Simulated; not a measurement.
# Calculations on C3H2ClN

## 1. Relaxation

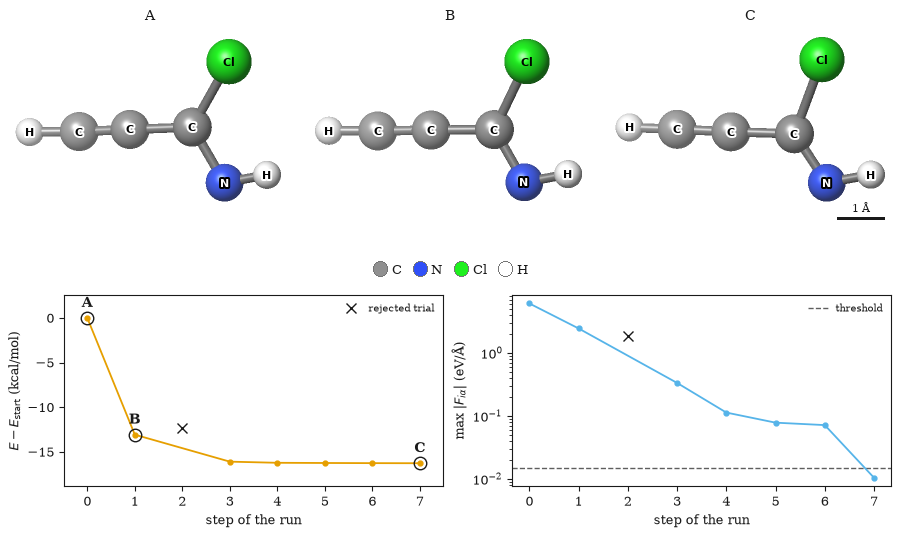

Frames of a relaxation of C3H2ClN, marked on the history of the run. Style: ball-and-stick. Shown at a tilt.

The run was meant to prepare an end point of a later path (torsion) calculation, from a guessed geometry; whether the relaxed structure still is that end point isn't judged here.

These are results of an electronic-structure code, RKS PBE0/def2-SVP, not measurements. (no spin polarisation; force threshold 0.015 eV/Å; at most 40 steps)

Q: Describe the path.

A: The largest move after the best rigid fit is that of the Cl atom, 0.16 Å. Largest moves by element: Cl 0.16 Å, C 0.15 Å, H 0.10 Å, N 0.05 Å. Some distances before and after: C–N 1.376 → 1.257 Å, C–Cl 1.693 → 1.769 Å, C–C 1.167 → 1.211 Å, H–N 0.982 → 1.023 Å. Among the angles between lasting bonds that change: C–C–Cl 124.7° → 112.2°, C–C–N 116.3° → 123.7°, C–C–H 173.7° → 179.6°. Over 6 accepted moves (7 points after the start) the energy falls by 16.3 kcal/mol. Largest force component: 6.1 eV/Å at the start, 0.01 eV/Å at the end. The line search rejected the trial step at point 2 of the run, counted from 0. From step 0 to 1: a C atom moves most (0.08 Å), energy −13.1 kcal/mol. From step 1 to 7: the Cl atom moves most (0.12 Å), energy −3.20 kcal/mol.

| step | E − E(0), kcal/mol | largest force component, eV/Å | note |
| --- | --- | --- | --- |
| 0 | 0.00 | 6.0959 |  |
| 1 | -13.07 | 2.4456 |  |
| 2 | -12.27 | 1.8418 | rejected |
| 3 | -16.09 | 0.3341 |  |
| 4 | -16.22 | 0.1131 |  |
| 5 | -16.24 | 0.0782 |  |
| 6 | -16.26 | 0.0715 |  |
| 7 | -16.27 | 0.0104 |  |

## 2. Relaxation

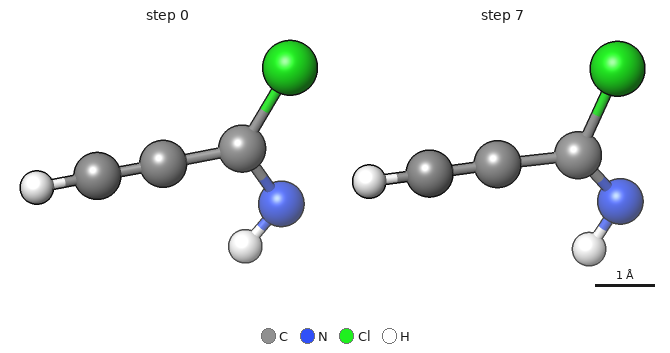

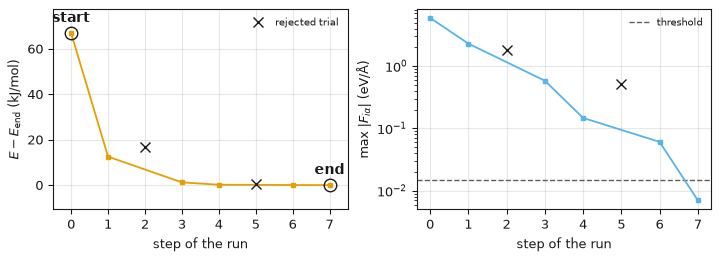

First and last geometry of a relaxation of C3H2ClN, with the history of the run. Style: ball-and-stick. Shown at a tilt.

The run was meant to prepare an end point of a later path (torsion) calculation, from a guessed geometry; whether the relaxed structure still is that end point isn't judged here.

Computed with RKS PBE0/def2-SVP. Set-up: no spin polarisation; force threshold 0.015 eV/Å; at most 40 steps.

> Did the run converge, and what did it change?

It converged. An H atom moves most after the best rigid fit: 0.17 Å. By element the largest moves are H 0.17 Å, C 0.14 Å, Cl 0.13 Å, N 0.08 Å. Some distances before and after: C–N 1.376 → 1.260 Å, C–Cl 1.693 → 1.745 Å, C–C 1.167 → 1.212 Å, H–N 0.982 → 1.023 Å. Bond angles that change, for instance: C–C–Cl 124.7° → 113.0°, C–C–N 116.3° → 127.7°, C–C–H 173.7° → 179.7°. The energy falls by 66.9 kJ/mol in 5 accepted moves (7 points after the start). Largest force component: 5.9 eV/Å at the start, 0.007 eV/Å at the end. The line search rejected the trial steps at points 2, 5 of the run, counted from 0.

## 3. Path

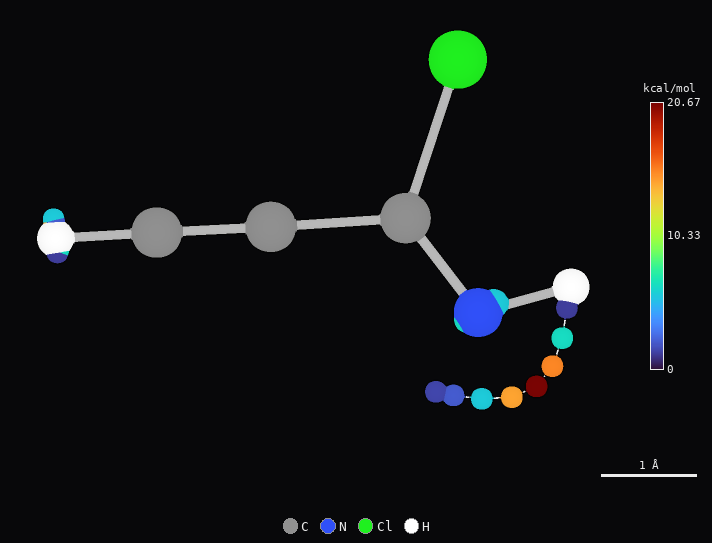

A search for the minimum-energy path of C3H2ClN by the nudged elastic band. Images are numbered from 0 (start) to 8 (end). The start is drawn whole; smaller spheres mark the moving atoms (N, H) in the later images, joined by lines and coloured by the energy of the image relative to the start. Style: ball-and-stick. Shown face on.

All numbers below come from an electronic-structure code, RKS PBE0/def2-SVP. Set-up: 7 movable images; climbing image; force threshold 0.05 eV/Å; iteration limit 46; starting path through a guess of the saddle point.

Question: Describe the path and its energy.

Answer: The motion is an in-plane inversion: the angle C–N–H opens from 112° to 177° on the way and closes on the other side (110° at the end). No bond forms or breaks between the ends. Among the angles between lasting bonds that change up to the highest image: C–N–H 112.1° → 177.0°, C–C–N 123.7° → 128.3°. The highest point, image 4, lies 20.7 kcal/mol above the start and 19.2 kcal/mol above the end; the end is at +1.5 kcal/mol relative to the start. The band is converged. At the top, the vibrational analysis gives one imaginary mode (924i cm⁻¹), as a transition state must have.

Wall times: PBE0/def2-SVP relaxation (2 runs, 7 atoms), 24 to 25 s each; PBE0/def2-SVP vibrational analysis, 70 s; PBE0/def2-SVP path search (7 atoms), 3.9 min. They ran on one thread of Arm Neoverse V2. Launch command: `dft run input.yaml --threads 1 --pin off --max-ram 2048MiB --backend cpu --events-out ev --progress --plain --runs-dir out`. The times give a sense of scale, and aren't a controlled comparison. The hosts were shared, so the times are rough. The program was a development build.
